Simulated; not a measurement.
# What La3AlC (Pm-3m) distorts into, part 2 of 3

Wanted: the energy along a soft mode of La3AlC (Pm-3m) and the structure at the end.

DFT PBEsol, scalar-relativistic, plane waves, PAW; PAW set soft_1.

So far, highest frequency on the path or at a solved wavevector (cm⁻¹): step 2 (the dispersion) 391. Also lowest frequency on the path (cm⁻¹): step 2 -169.

**6. Relaxation from the frozen mode**

Starting from the lowest point found, all atoms and the cell are let go, so that strain and other modes of the same symmetry can join in.

Input file input.yaml:

```yaml
crystal:
  lattice:
    - [5.1318379723, 0.0, 0.0]
    - [0.0, 5.1318379723, 0.0]
    - [0.0, 0.0, 5.1318379723]
  atoms:
    - { symbol: La, position: [0.5, 0.4994417845, -0.0003446338] }
    - { symbol: La, position: [0.5, -0.0003446338, 0.4994417845] }
    - { symbol: La, position: [0.0, 0.4994417845, 0.4994417845] }
    - { symbol: Al, position: [0.0, -0.001065414, -0.001065414] }
    - { symbol: C, position: [0.5, 0.5192903498, 0.5192903498] }
kpoints:
  mp_grid: { grid: [8, 8, 8] }
hamiltonian:
  xc: pbesol
  pseudopotentials: { kind: paw, paw: { folder: soft_1 }, xc_functional: pbe }
scf:
  occupations: { method: methfessel_paxton, width: 0.2 }
output:
  forces: true
  stress: true
  eigenvalues: true
relax:
  adjacent_minimum: "off"
  f_tol: 0.002
  max_steps: 120
  cell: { stress_tol: 0.03 }
```

The run is started by

```sh
$ dft run input.yaml --threads 4 --pin off --max-ram 10240MiB --backend cpu --events-out ev --progress --plain --runs-dir out
```

Numbers of over 12 decimals in the logs are rounded to 6 here.

Log:

```text
[...]
Crystal: 5 atoms, lattice volume = 135.151 Å³
Basis set: ecut = 420 eV, 2601 PW (Γ), exchange–correlation on 72×72×72 points (8 copies of the dense FFT grid, shifted against one another)
Bands: 25, of which v1, the nominal top of the filled ones, is band 20 counted from 1 (19 counted from 0)
Symmetry: 4 space group operations
[...]
k-points: 105 of 512 (time reversal used)
[...]
SCF iter   1: F=—  HF=-19257.896276 eV  |F-HF|=—  |Δ(HF+E_count)|=         —  Δρ=4.46e-2  dr2=7.76e0  ethr=3.10e-3  ⟨swp⟩=5.0  Hψ=12265  notcnv=0
[...]
SCF iter   9: F=-19256.450757 eV  HF=-19256.450757 eV  |F-HF|=1.39e-9  |Δ(HF+E_count)|=   1.54e-8  S|Δr|=    0.00e0  Δρ=1.49e-6  dr2=4.44e-9  ethr=2.50e-10  ⟨swp⟩=4.6  Hψ=10060  notcnv=0
SCF 1 converged in 9 iterations: F = -19256.450757 eV  dr2 = 4.44e-9
[...]
relax step   1: F+E_penalty+E_count = -19256.45075731 eV  Δ(F+E_penalty+E_count) = +0.000e0 eV  max|allowed force component| = 4.173e-2 eV/Å  Δτ_max = 0.0000 Å  P = +0.015 GPa  Ω = 135.151 Å³  (9 SCF iters, dr2 threshold 1.00e-7 eV, accepted)
Crystal: 5 atoms, lattice volume = 135.064 Å³
Basis set: ecut = 420 eV, 2613 PW (Γ), exchange–correlation on 72×72×72 points (8 copies of the dense FFT grid, shifted against one another)
[...]
SCF iter   6: F=-19256.439955 eV  HF=-19256.439956 eV  |F-HF|=2.80e-8  |Δ(HF+E_count)|=   9.59e-9  S|Δr|=    0.00e0  Δρ=8.76e-6  dr2=1.38e-7  ethr=1.13e-9  ⟨swp⟩=10.4  Hψ=17207  notcnv=0
SCF 2 converged in 6 iterations: F = -19256.439955 eV  dr2 = 1.38e-7
[...]
relax step   2: F+E_penalty+E_count = -19256.43995547 eV  Δ(F+E_penalty+E_count) = +1.080e-2 eV  max|allowed force component| = 3.462e-1 eV/Å  Δτ_max = 0.0491 Å  P = -0.326 GPa  Ω = 135.064 Å³  energy of the carried Pulay correction = +1.599e-5 eV  (6 SCF iters, dr2 threshold 4.52e-7 eV, rejected (line search))
Crystal: 5 atoms, lattice volume = 135.095 Å³
Basis set: ecut = 420 eV, 2597 PW (Γ), exchange–correlation on 72×72×72 points (8 copies of the dense FFT grid, shifted against one another)
[...]
SCF iter   9: F=-19256.453657 eV  HF=-19256.453657 eV  |F-HF|=3.64e-12  |Δ(HF+E_count)|=  7.28e-12  S|Δr|=    0.00e0  Δρ=6.97e-8  dr2=9.52e-12  ethr=1.00e-12  ⟨swp⟩=9.9  Hψ=18024  notcnv=0
SCF 3 converged in 9 iterations: F = -19256.453657 eV  dr2 = 9.52e-12
relax step   3: F+E_penalty+E_count = -19256.45365725 eV  Δ(F+E_penalty+E_count) = -2.900e-3 eV  max|allowed force component| = 6.014e-2 eV/Å  Δτ_max = 0.0168 Å  P = -0.045 GPa  Ω = 135.095 Å³  energy of the carried Pulay correction = +1.028e-5 eV  (9 SCF iters, accepted)
[... from here on, the SCF cycles and remarks between the steps are left out ...]
relax step   4: F+E_penalty+E_count = -19256.45470058 eV  Δ(F+E_penalty+E_count) = -1.043e-3 eV  max|allowed force component| = 6.198e-2 eV/Å  Δτ_max = 0.0104 Å  P = -0.060 GPa  Ω = 135.093 Å³  energy of the carried Pulay correction = +1.064e-5 eV  (5 SCF iters, dr2 threshold 2.26e-7 eV, accepted)
relax step   5: F+E_penalty+E_count = -19256.45691669 eV  Δ(F+E_penalty+E_count) = -2.216e-3 eV  max|allowed force component| = 4.429e-2 eV/Å  Δτ_max = 0.0390 Å  P = -0.044 GPa  Ω = 134.981 Å³  energy of the carried Pulay correction = +3.151e-5 eV  (6 SCF iters, dr2 threshold 2.40e-7 eV, accepted)
relax step   6: F+E_penalty+E_count = -19256.45817525 eV  Δ(F+E_penalty+E_count) = -1.259e-3 eV  max|allowed force component| = 4.910e-2 eV/Å  Δτ_max = 0.0134 Å  P = +0.000 GPa  Ω = 134.877 Å³  energy of the carried Pulay correction = +5.077e-5 eV  (5 SCF iters, dr2 threshold 1.23e-7 eV, accepted)
relax step   7: F+E_penalty+E_count = -19256.41692772 eV  Δ(F+E_penalty+E_count) = +4.125e-2 eV  max|allowed force component| = 5.287e-1 eV/Å  Δτ_max = 0.1966 Å  P = +0.335 GPa  Ω = 133.902 Å³  energy of the carried Pulay correction = +2.319e-4 eV  (7 SCF iters, dr2 threshold 1.51e-7 eV, rejected (line search))
relax step   8: F+E_penalty+E_count = -19256.46271875 eV  Δ(F+E_penalty+E_count) = -4.544e-3 eV  max|allowed force component| = 7.702e-2 eV/Å  Δτ_max = 0.0383 Å  P = +0.182 GPa  Ω = 134.548 Å³  energy of the carried Pulay correction = +1.118e-4 eV  (10 SCF iters, accepted)
relax step   9: F+E_penalty+E_count = -19256.46805272 eV  Δ(F+E_penalty+E_count) = -5.334e-3 eV  max|allowed force component| = 1.437e-1 eV/Å  Δτ_max = 0.0977 Å  P = +0.010 GPa  Ω = 134.302 Å³  energy of the carried Pulay correction = +1.574e-4 eV  (6 SCF iters, dr2 threshold 3.71e-7 eV, accepted)
relax step  10: F+E_penalty+E_count = -19256.47264302 eV  Δ(F+E_penalty+E_count) = -4.590e-3 eV  max|allowed force component| = 1.394e-1 eV/Å  Δτ_max = 0.0374 Å  P = -0.036 GPa  Ω = 134.453 Å³  energy of the carried Pulay correction = +1.294e-4 eV  (6 SCF iters, dr2 threshold 5.00e-7 eV, accepted)
relax step  11: F+E_penalty+E_count = -19256.47697359 eV  Δ(F+E_penalty+E_count) = -4.331e-3 eV  max|allowed force component| = 6.485e-2 eV/Å  Δτ_max = 0.0331 Å  P = +0.002 GPa  Ω = 134.383 Å³  energy of the carried Pulay correction = +1.425e-4 eV  (6 SCF iters, dr2 threshold 5.00e-7 eV, accepted)
relax step  12: F+E_penalty+E_count = -19256.47901000 eV  Δ(F+E_penalty+E_count) = -2.036e-3 eV  max|allowed force component| = 1.147e-2 eV/Å  Δτ_max = 0.0425 Å  P = +0.032 GPa  Ω = 133.869 Å³  energy of the carried Pulay correction = +2.382e-4 eV  (6 SCF iters, dr2 threshold 2.63e-7 eV, accepted)
relax step  13: F+E_penalty+E_count = -19256.47939301 eV  Δ(F+E_penalty+E_count) = -3.830e-4 eV  max|allowed force component| = 7.476e-3 eV/Å  Δτ_max = 0.0095 Å  P = +0.020 GPa  Ω = 134.020 Å³  energy of the carried Pulay correction = +2.099e-4 eV  (6 SCF iters, dr2 threshold 1.07e-7 eV, accepted)
relax step  14: F+E_penalty+E_count = -19256.47945898 eV  Δ(F+E_penalty+E_count) = -6.597e-5 eV  max|allowed force component| = 3.735e-3 eV/Å  Δτ_max = 0.0040 Å  P = -0.006 GPa  Ω = 134.073 Å³  energy of the carried Pulay correction = +2.000e-4 eV  (5 SCF iters, dr2 threshold 8.37e-9 eV, accepted)
relax step  15: F+E_penalty+E_count = -19256.47949599 eV  Δ(F+E_penalty+E_count) = -3.701e-5 eV  max|allowed force component| = 2.115e-3 eV/Å  Δτ_max = 0.0041 Å  P = +0.015 GPa  Ω = 134.010 Å³  energy of the carried Pulay correction = +2.119e-4 eV  (6 SCF iters, dr2 threshold 8.72e-10 eV, accepted)
relax step  16: F+E_penalty+E_count = -19256.47949578 eV  Δ(F+E_penalty+E_count) = +2.077e-7 eV  max|allowed force component| = 8.654e-4 eV/Å  Δτ_max = 0.0010 Å  P = +0.001 GPa  Ω = 134.035 Å³  energy of the carried Pulay correction = +2.072e-4 eV  (6 SCF iters, dr2 threshold 2.79e-10 eV, accepted)
[...]
SCF iter   5: F=-19256.479472 eV  HF=-19256.479472 eV  |F-HF|=7.28e-12  |Δ(HF+E_count)|=  7.28e-12  S|Δr|=    0.00e0  Δρ=1.10e-7  dr2=1.03e-11  ethr=1.00e-12  ⟨swp⟩=6.2  Hψ=13620  notcnv=0
SCF 17 converged in 5 iterations: F = -19256.479472 eV  dr2 = 1.03e-11
relax step  17: F+E_penalty+E_count = -19256.47947183 eV  Δ(F+E_penalty+E_count) = +2.395e-5 eV  max|allowed force component| = 8.157e-4 eV/Å  Δτ_max = 0.0000 Å  P = +0.001 GPa  Ω = 134.035 Å³  stress off target by 8.22e-3 GPa  SCF on the basis re-selected at this cell (its energy is not comparable with the rows above)  (5 SCF iters)
basis re-selected at this cell: Δ(F+E_penalty+E_count) = +2.395e-5 eV, ΔP = -0.001 GPa vs the last step (what re-selecting the basis moved, of the pressure what is left beyond the Pulay correction that the steps carried, after the strain that the cell walked since its last selection, with what the two solves' SCF thresholds leave and, on support functions, any second-order correction that the steps lacked; it is no m [...]
SCF converged after 5 iterations
[...]
Free energy (F): -19256.479472 eV
[...]
Internal energy: -19256.480274 eV  (E = F + TS)
E sigma→0 (E₀):  -19256.479672 eV
Entropy (-TS):   0.000802 eV (0.160 meV/atom)
Fermi energy:    10.005199 eV
[...]
--- Forces (eV/Å), atoms counted from 1 ---
  atom   1  La     0.00000000    -0.00044385     0.00081584
  atom   2  La    -0.00000000     0.00081584    -0.00044385
  atom   3  La    -0.00000000     0.00023434     0.00023434
  atom   4  Al     0.00000000    -0.00043633    -0.00043633
  atom   5  C      0.00000000    -0.00016930    -0.00016930
  max |Σ_I F_I| component: 6.94e-7 eV/Å
--- Stress (GPa, compression-positive) ---
       -0.006961      -0.000000       0.000000
       -0.000000       0.004819       0.003397
        0.000000       0.003397       0.004819
  P = ⅓ Tr σ = 0.0009 GPa (0.009 kbar)
--- Band table (eV; the first three rows and the last of 105) ---
  k-point 0: bands = [... 16 lower, 9.2091, 9.3520, 9.4408, 10.0095, 10.0334, 10.7175, 10.9518, 10.9803, ... 1 higher]
  k-point 1: bands = [... 16 lower, 9.2600, 9.3508, 9.5227, 9.7265, 10.0779, 10.6673, 10.8506, 10.9672, ... 1 higher]
  k-point 2: bands = [... 16 lower, 8.9673, 9.3234, 9.6730, 9.7885, 10.0853, 10.5198, 10.9144, 11.1080, ... 1 higher]
  k-point 104: bands = [... 16 lower, 6.9094, 10.3954, 10.4498, 10.4506, 10.9854, 11.0689, 11.3119, 11.5530, ... 1 higher]
--- Relaxed structure (16 steps of the walk, 14 accepted, 1 SCFs on fresh bases) ---
  F+E_penalty+E_count = -19256.47947183 eV   max|allowed force component| = 8.157e-4 eV/Å   (the final SCF, on the basis selected at the relaxed cell)
  cell:  # Å, volume = 134.0352 Å³
    - [4.990943, 0, 0]
    - [0, 5.182257, 0.010386]
    - [0, 0.010386, 5.182257]
  atoms:
    - { symbol: La, position: [0.5, 0.521304, -0.00104902] }
    - { symbol: La, position: [0.5, -0.00104902, 0.521304] }
    - { symbol: La, position: [0, 0.473555, 0.473555] }
    - { symbol: Al, position: [0, 0.00233325, 0.00233325] }
    - { symbol: C, position: [0.5, 0.520621, 0.520621] }
```

Run time: 3 min. Hardware: 4 threads of Arm Neoverse V2, shared host; peak memory 0.64 GiB; 12 min of CPU time.

The steps of the relaxation:

| step | energy less that of the first step (eV) | largest force component (eV/Å) | pressure (GPa) | volume (Å³) |
| --- | --- | --- | --- | --- |
| 1 | 0.0000 | 0.0417 | 0.01 | 135.15 |
| 2 | 0.0108 | 0.3462 | -0.33 | 135.06 |
| 3 | -0.0029 | 0.0601 | -0.05 | 135.10 |
| 4 | -0.0039 | 0.0620 | -0.06 | 135.09 |
| 5 | -0.0062 | 0.0443 | -0.04 | 134.98 |
| 6 | -0.0074 | 0.0491 | 0.00 | 134.88 |
| 7 | 0.0338 | 0.5287 | 0.33 | 133.90 |
| 8 | -0.0120 | 0.0770 | 0.18 | 134.55 |
| 9 | -0.0173 | 0.1437 | 0.01 | 134.30 |
| 10 | -0.0219 | 0.1394 | -0.04 | 134.45 |
| 11 | -0.0262 | 0.0648 | 0.00 | 134.38 |
| 12 | -0.0283 | 0.0115 | 0.03 | 133.87 |
| 13 | -0.0286 | 0.0075 | 0.02 | 134.02 |
| 14 | -0.0287 | 0.0037 | -0.01 | 134.07 |
| 15 | -0.0287 | 0.0021 | 0.01 | 134.01 |
| 16 | -0.0287 | 0.0009 | 0.00 | 134.04 |
| 17* | -0.0287 | 0.0008 | 0.00 | 134.04 |

Relaxation steps marked * repeat the geometry before them on a plane-wave basis chosen anew for their cell, so energy and pressure can jump there. Relaxation steps 2, 7 were tried and not accepted.

Forces are held to the 4 operations that the run works with; a distortion that breaks them can't arise in this run.

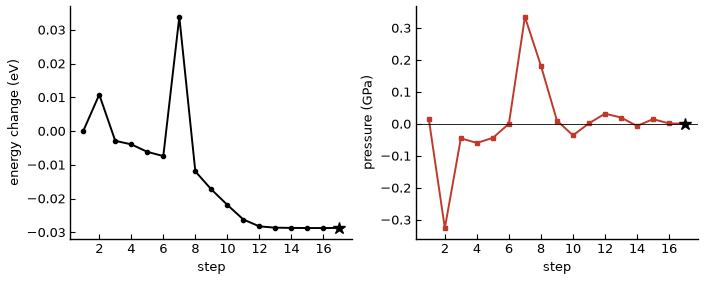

Energy and pressure along the relaxation. Stars mark steps on a basis chosen anew.

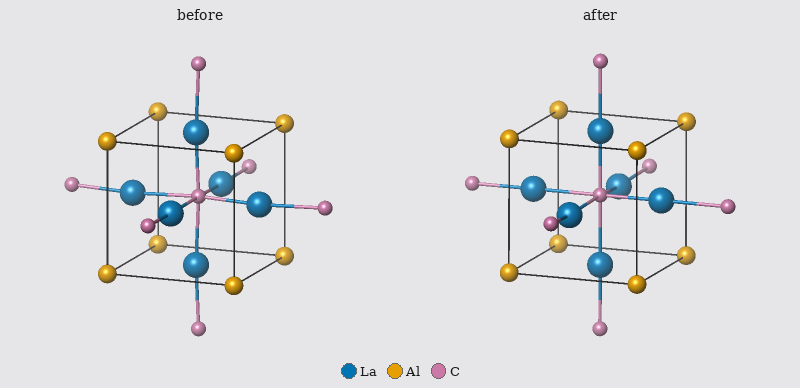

The structure before and after the relaxation, drawn at the same scale.

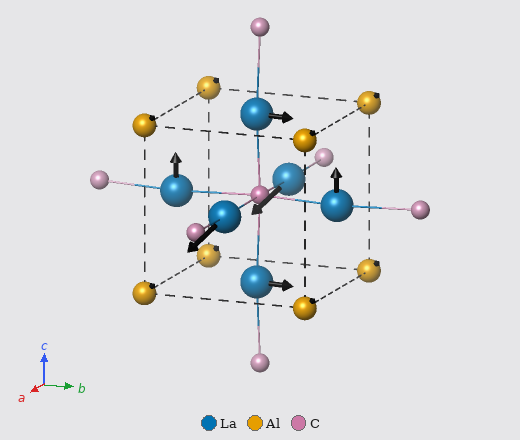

Displacements in the relaxation, exaggerated, measured against the changing cell; the longest in the cell stands for 0.19 Å. Some periodic images of atoms are drawn too.

| conventional cell, symmetrised | before | after | change |
| --- | --- | --- | --- |
| a (Å) | 5.132 | 4.991 | -2.7 % |
| b (Å) | 7.258 | 7.314 | +0.8 % |
| c (Å) | 7.258 | 7.344 | +1.2 % |
| volume (Å³/atom) | 27.03 | 26.81 | -0.8 % |

The atoms that moved most (Å, as changes of fractional coordinates times the final cell):

| atom | dx | dy | dz | length |
| --- | --- | --- | --- | --- |
| La3 | 0.000 | -0.134 | -0.134 | 0.190 |
| La1 | 0.000 | 0.113 | -0.003 | 0.113 |
| La2 | 0.000 | -0.003 | 0.113 | 0.113 |
| Al4 | 0.000 | 0.018 | 0.018 | 0.025 |
| C5 | 0.000 | 0.007 | 0.007 | 0.010 |

Final coordinates:

```xyz
5
Lattice="4.9909 0.0000 0.0000 0.0000 5.1823 0.0104 0.0000 0.0104 5.1823" Properties=species:S:1:pos:R:3 pbc="T T T"
La    2.4955    2.7015    0.0000
La    2.4955    0.0000    2.7015
La    0.0000    2.4590    2.4590
Al    0.0000    0.0121    0.0121
C     2.4955    2.7034    2.7034
```

This step gave:

```yaml
pressure: 8.92e-4 GPa
volume_per_atom: 26.81 Å³
```

The distorted start has space group Amm2; the relaxation ends in Amm2.

**7. The new phase in its own primitive cell**

The relaxed structure is symmetrised, reduced to its primitive cell and relaxed tightly, as its phonons need.

input.yaml, the sections that differ from step 6:

```yaml
crystal:
  lattice:
    - [4.9909434897, 0.0, 0.0]
    - [0.0, 3.6570645581, 3.6717531103]
    - [0.0, -3.6570645581, 3.6717531103]
  atoms:
    - { symbol: La, position: [0.5, 0.5213035895, 0.9989509765] }
    - { symbol: La, position: [0.5, 0.9989509765, 0.5213035895] }
    - { symbol: La, position: [0.0, 0.4735553513, 0.4735553513] }
    - { symbol: Al, position: [0.0, 0.0023332511, 0.0023332511] }
    - { symbol: C, position: [0.5, 0.5206207027, 0.5206207027] }
relax:
  adjacent_minimum: "off"
  f_tol: 0.001
  max_steps: 60
  cell: { stress_tol: 0.01 }
# kpoints, hamiltonian, scf, output: as in step 6
```

Log:

```text
[...]
Crystal: 5 atoms, lattice volume = 134.035 Å³
Basis set: ecut = 420 eV, 2633 PW (Γ), exchange–correlation on 72×72×72 points (8 copies of the dense FFT grid, shifted against one another)
Bands: 25, of which v1, the nominal top of the filled ones, is band 20 counted from 1 (19 counted from 0)
Symmetry: 4 space group operations
[...]
k-points: 105 of 512 (time reversal used)
[...]
cell:  # Å, volume = 134.0352 Å³
    - [4.9909434897, 0.0, 0.0]
    - [0.0, 3.6570645581, 3.6717531103]
    - [0.0, -3.6570645581, 3.6717531103]
  atoms:
    - { symbol: La, position: [0.500000, 0.5213035895, 0.9989509765] }
    - { symbol: La, position: [0.500000, 0.9989509765, 0.5213035895] }
    - { symbol: La, position: [0.0, 0.473555, 0.473555] }
    - { symbol: Al, position: [0.0, 0.0023332511, 0.0023332511] }
    - { symbol: C, position: [0.500000, 0.5206207027, 0.5206207027] }
[key lines of the parts left out:]
SCF converged after 6 iterations
Free energy (F): -19256.479472 eV
Fermi energy:    10.005199 eV
P = ⅓ Tr σ = 0.0009 GPa (0.009 kbar)
```

Elapsed: 21 s, on 4 threads; peak memory 0.62 GiB.

Little changed from the start: no atom moved by 0.005 Å and no cell edge by 0.1 %.

Numbers from this step:

```yaml
pressure: 8.91e-4 GPa
```

The largest force component left is 0.89 meV/Å and the pressure is 0.001 GPa, within the tolerances set. The cell now holds 26.81 Å³/atom.

(Part 2 of 3 ends here.)

[Logs are printed without paths, hosts, clocks, repeated set-up lines and the standing remarks that a program may print on its own settings, such as how far it seeks lower states.]

[Hosts, paths, dates, database ids (printed as entryN), source tags and the programs' standing remarks are cut or masked in the printed files.]
